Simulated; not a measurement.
# Residual resistivity of random alloys in Pd

Which partners scatter the electrons of Pd most when mixed in at random, once Nordheim's factor x(1 − x) is divided out?

Set-up. Plane waves with PAW datasets at their recommended cutoffs (420 eV for most), Fermi-Dirac smearing; ballistic transmission by layer matching. A region of three lengths between perfect Pd(111) leads has the given share of its sites taken by the solute at random, in a 2×2 lateral cell on the host's lattice, PBE. The area resistance is RA = A (h/2e²)(1/T − 1/N), with T the zone-mean transmission per spin and N the lead's channels, both averaged over a few energies near the Fermi level; for magnets each spin is taken apart, with h/e², and the two conduct in parallel. The slope against length is the resistivity.

What came out:

```
solute  fraction x  groups apart  slope (µΩ cm)  slope / x(1 − x) (µΩ cm)  scatter of fit (% of rise)
    Pt        0.75             0            6.8                        36                         0.2
    Rh        0.25             1             22                       116                           7
    Ir        0.25             1             40                       215                           3
    Zn         0.5             2             69                       278                          13
    Ru       0.125             2             37                       337                          15
    Os       0.125             2             52                       477                          15
    Al       0.125             3             55                       502                          16
    Mo       0.125             4             78                       709                         0.9
    Nb       0.125             5             91                       831                           7
```

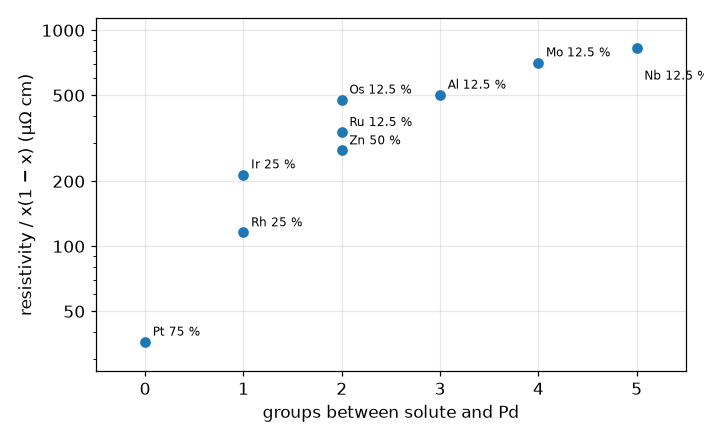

Nordheim coefficient against the distance in the periodic table.

By hand for Nb 12.5 %: 90.9 µΩ cm / (0.125 × 0.875) = 831 µΩ cm.

**Reading.** Divided by x(1 − x), the resistivity runs from 36 µΩ cm (Pt 75 %) to 831 (Nb 12.5 %). Its logarithm follows the distance in group number from Pd closely (correlation 0.89).

**Limits.** Atoms sit on the host's lattice, so size misfit doesn't scatter, and one draw for each length in a small cell leaves scatter of tens of per cent. For weak scatterers the regions are short against the mean free path, and the slope runs some 5 to 20 % over the bulk value. Many of these pairs order or separate in practice. Rows Zn 50 % may be hypothetical phases, since the solute's own structure is another. Group numbers don't measure valence across the s, p and d blocks. 1 further finished session of this kind is left out: a lead's potential stepped by over 60 meV, the points scattered by over a quarter of the rise, or the slope wasn't positive. Spin-orbit coupling is left out, which matters for Ir, Os and Pt.

Measured cost of this study's runs, whether or not they are used above (SCF and transmission, PBE, 40 to 72 atoms, k-mesh 5×5×1, cutoff 420 eV), on shared hosts:

| formula | hardware | runs | wall time |
| --- | --- | --- | --- |
| various | 4 threads of Arm Neoverse V1 | 12 | 4.1 to 35 min each |
| IrPd9; IrPd6; IrPd5 | 4 threads of Intel Xeon 6975P-C (Granite Rapids) | 3 | 3.4 to 16 min each |
| Pd19Ru; Pd13Ru; Pd11Ru | 4 threads of Intel Xeon Platinum 8488C (Sapphire Rapids) | 3 | 3.1 to 13 min each |
| OsPd19; OsPd13; OsPd11 | 4 threads of Arm Neoverse N1 | 3 | 6.9 to 47 min each |
| AlPd19; AlPd13; AlPd11 | 4 threads of AMD EPYC 7571 | 3 | 9.7 to 58 min each |
| NbPd19; NbPd13; NbPd11 | 4 threads of Arm Neoverse V2 | 3 | 4.1 to 29 min each |

[Logs are printed without paths, hosts, clocks, repeated set-up lines and the standing remarks that a program may print on its own settings, such as how far it seeks lower states.]
